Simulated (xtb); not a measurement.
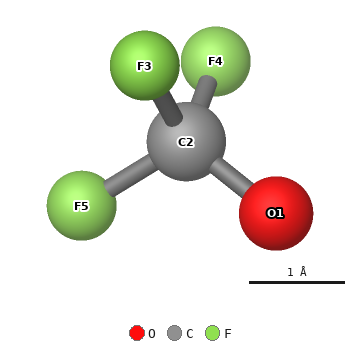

Figure 1. The input geometry (ball-and-stick view, seen at a tilt; atoms are numbered from 1 in the order of the input). Bond lengths as drawn: C–F 1.35 to 1.37 Å and C–O 1.27 Å.

## Run report: CF$_{3}$O, geometry relaxation (part 1 of 2)

The run: geometry relaxation of CF$_{3}$O, multiplicity 2. Method and program: GFN2-xTB (xtb 6.7.1 later snapshot).

The geometry comes from this level: GFN2-xTB.

## The input (mol.xyz)
```
5
CF3O
O     -0.85380000     0.11923000     1.02056000
C     -0.05529000     0.00544000     0.04555000
F      1.15302000    -0.50376000     0.43654000
F     -0.47992000    -0.80789000    -0.94471000
F      0.23599000     1.18697000    -0.55794000
```

## File xtb.inp
```
$chrg 0
$spin 1
$end
```

Run on 1 thread of Arm Neoverse V2, 24 GiB of memory available, shared host.

Run as:
```bash
xtb mol.xyz -o --input xtb.inp --gfn 2 -P 1 > mol.out
```

## The program's output
```
* xtb version 6.7.1
   ID    Z sym.   atoms
    1    8 O      1
    2    6 C      2
    3    9 F      3-5

           -------------------------------------------------
          |                Calculation Setup                |
           -------------------------------------------------

          program call               : xtb mol.xyz -o --input xtb.inp --gfn 2 -P 1
          coordinate file            : mol.xyz
          omp threads                :                     1

           -------------------------------------------------
          |                 G F N 2 - x T B                 |
           -------------------------------------------------

      * Hamiltonian:
        H0-scaling (s, p, d)           1.850000    2.230000    2.230000
        zeta-weighting                 0.500000
      * Dispersion:
        s8                             2.700000
        a1                             0.520000
        a2                             5.000000
        s9                             5.000000
      * Repulsion:
        kExp                           1.500000    1.000000
        rExp                           1.000000
      * Coulomb:
        alpha                          2.000000
        third order                    shell-resolved
        anisotropic                    true
        a3                             3.000000
        a5                             4.000000
        cn-shift                       1.200000
        cn-exp                         4.000000
        max-rad                        5.000000

          ...................................................
          :                      SETUP                      :
          :.................................................:
          :  # basis functions                  20          :
          :  # atomic orbitals                  20          :
          :  # shells                           10          :
          :  # electrons                        31          :
          :  max. iterations                   250          :
          :  Hamiltonian                  GFN2-xTB          :
          :  restarted?                      false          :
          :  GBSA solvation                  false          :
          :  PC potential                    false          :
          :  electronic temp.          300.0000000     K    :
          :  accuracy                    1.0000000          :
          :  -> integral cutoff          0.2500000E+02      :
          :  -> integral neglect         0.1000000E-07      :
          :  -> SCF convergence          0.1000000E-05 Eh   :
          :  -> wf. convergence          0.1000000E-03 e    :
          :  Broyden damping             0.4000000          :
          :  net charge                          0          :
          :  unpaired electrons                  1          :
          ...................................................

 iter      E             dE          RMSdq      gap      omega  full diag
   1    -20.3050142 -0.203050E+02  0.501E+00   16.06       0.0  T
   2    -20.3374900 -0.324757E-01  0.274E+00   15.41       1.0  T
   3    -20.3385486 -0.105865E-02  0.150E+00   15.39       1.0  T
   4    -20.3388822 -0.333606E-03  0.673E-01   15.58       1.0  T
   5    -20.3399353 -0.105311E-02  0.284E-01   15.50       1.0  T
   6    -20.3401285 -0.193153E-03  0.796E-02   15.50       1.0  T
   7    -20.3401211  0.739721E-05  0.119E-01   15.51       1.0  T
   8    -20.3401052  0.158697E-04  0.111E-01   15.51       1.0  T
   9    -20.3401345 -0.293354E-04  0.169E-02   15.50       2.7  T
  10    -20.3401348 -0.259745E-06  0.150E-02   15.50       3.0  T
  11    -20.3401351 -0.333247E-06  0.111E-03   15.50      40.3  T
  12    -20.3401351 -0.154341E-08  0.665E-04   15.50      67.3  T
  13    -20.3401351 -0.865214E-09  0.144E-04   15.50     309.9  T

   *** convergence criteria satisfied after 13 iterations ***

         #    Occupation            Energy/Eh            Energy/eV
      -------------------------------------------------------------
         1        2.0000           -0.9387582             -25.5449
       ...           ...                  ...                  ...
        10        2.0000           -0.6059004             -16.4874
        11        2.0000           -0.5906434             -16.0722
        12        2.0000           -0.5893778             -16.0378
        13        2.0000           -0.5878768             -15.9969
        14        2.0000           -0.5856813             -15.9372
        15        1.6325           -0.5721841             -15.5699
        16        1.3675           -0.5711523             -15.5418 (HOMO)
        17                         -0.0014999              -0.0408 (LUMO)
        18                          0.0143938               0.3917
        19                          0.0271198               0.7380
        20                          0.2807421               7.6394
      -------------------------------------------------------------
                  HL-Gap            0.5696524 Eh           15.5010 eV
             Fermi-level           -0.4289971 Eh          -11.6736 eV

 SCC (total)                   0 d,  0 h,  0 min,  0.002 sec
 SCC setup                      ...        0 min,  0.000 sec (  2.164%)
 Dispersion                     ...        0 min,  0.000 sec (  0.877%)
 classical contributions        ...        0 min,  0.000 sec (  0.168%)
 integral evaluation            ...        0 min,  0.000 sec ( 10.888%)
 iterations                     ...        0 min,  0.002 sec ( 63.995%)
 molecular gradient             ...        0 min,  0.000 sec ( 18.832%)
 printout                       ...        0 min,  0.000 sec (  2.698%)

         :::::::::::::::::::::::::::::::::::::::::::::::::::::
         ::                     SUMMARY                     ::
         :::::::::::::::::::::::::::::::::::::::::::::::::::::
         :: total energy             -20.289439827021 Eh    ::
         :: gradient norm              0.000743644759 Eh/a0 ::
         :: HOMO-LUMO gap             15.501030969913 eV    ::
         ::.................................................::
         :: SCC energy               -20.340135074046 Eh    ::
         :: -> isotropic ES            0.052813545712 Eh    ::
         :: -> anisotropic ES          0.005346796178 Eh    ::
         :: -> anisotropic XC         -0.022576626323 Eh    ::
         :: -> dispersion             -0.001657645686 Eh    ::
         :: repulsion energy           0.050695247025 Eh    ::
         :: add. restraining           0.000000000000 Eh    ::
         :: total charge              -0.000000000000 e     ::
         :::::::::::::::::::::::::::::::::::::::::::::::::::::

      -----------------------------------------------------------
     |                   =====================                   |
     |                        A N C O P T                        |
     |                   =====================                   |
     |               Approximate Normal Coordinate               |
     |                Rational Function Optimizer                |
      -----------------------------------------------------------

          ...................................................
          :                      SETUP                      :
          :.................................................:
          :   optimization level            normal          :
          :   max. optcycles                   200          :
          :   ANC micro-cycles                  20          :
          :   degrees of freedom                 9          :
          :.................................................:
          :   RF solver                   davidson          :
          :   write xtbopt.log                true          :
          :   linear?                        false          :
          :   energy convergence         0.5000000E-05 Eh   :
          :   grad. convergence          0.1000000E-02 Eh/α :
          :   maximum RF displ.          1.0000000          :
          :   Hlow (freq-cutoff)         0.1000000E-01      :
          :   Hmax (freq-cutoff)         5.0000000          :
          :   S6 in model hess.         20.0000000          :
          ...................................................

generating ANC from exact Hessian ...
Using Lindh-Hessian (1995)
 Shifting diagonal of input Hessian by    0.0000000000000000
 Lowest  eigenvalues of input Hessian
    0.000000    0.000000    0.000000    0.000000    0.000000    0.000000
    0.198616    0.206576    0.299327    0.305813    0.312044    0.822966
    1.646094    1.702991    2.126351
 Highest eigenvalues
    0.305813    0.312044    0.822966    1.646094    1.702991    2.126351

........................................................................
.............................. CYCLE    1 ..............................
........................................................................

 iter      E             dE          RMSdq      gap      omega  full diag
   1    -20.3401351 -0.203401E+02  0.395E-05   15.50       0.0  T
   2    -20.3401351  0.123990E-11  0.643E-05   15.50     695.7  T
   3    -20.3401351 -0.433076E-11  0.365E-05   15.50    1225.1  T
     SCC iter.                  ...        0 min,  0.000 sec
     gradient                   ...        0 min,  0.000 sec
 * total energy  :   -20.2894398 Eh     change       -0.3838707E-10 Eh
   gradient norm :     0.0007430 Eh/α   predicted     0.0000000E+00 (-100.00%)
   displ. norm   :     0.0014823 α      lambda       -0.4860408E-06
   maximum displ.:     0.0009118 α      in ANC's #1, #5, #8, ...

   *** GEOMETRY OPTIMIZATION CONVERGED AFTER 1 ITERATIONS ***

------------------------------------------------------------------------
 total energy gain   :        -0.0000000 Eh       -0.0000 kcal/mol
 total RMSD          :         0.0000000 a0        0.0000 Å
 total power (kW/mol):        -0.0000001 (step)   -0.0001 (real)
------------------------------------------------------------------------

 ANCopt (total)                0 d,  0 h,  0 min,  0.002 sec
 optimizer setup                ...        0 min,  0.000 sec (  4.087%)
 model hessian                  ...        0 min,  0.000 sec (  5.898%)
 ANC generation                 ...        0 min,  0.000 sec (  2.432%)
 coordinate transformation      ...        0 min,  0.000 sec (  0.789%)
 single point calculation       ...        0 min,  0.001 sec ( 72.204%)
 optimization log               ...        0 min,  0.000 sec (  3.777%)
 hessian update                 ...        0 min,  0.000 sec (  0.054%)
 rational function              ...        0 min,  0.000 sec (  7.717%)

================
 final structure:
================
```

Time and hardware: the xtb run behind this (5 atoms in its input) needed 0.03 s of wall time on one thread of Arm Neoverse V2. The machine was shared with other jobs.
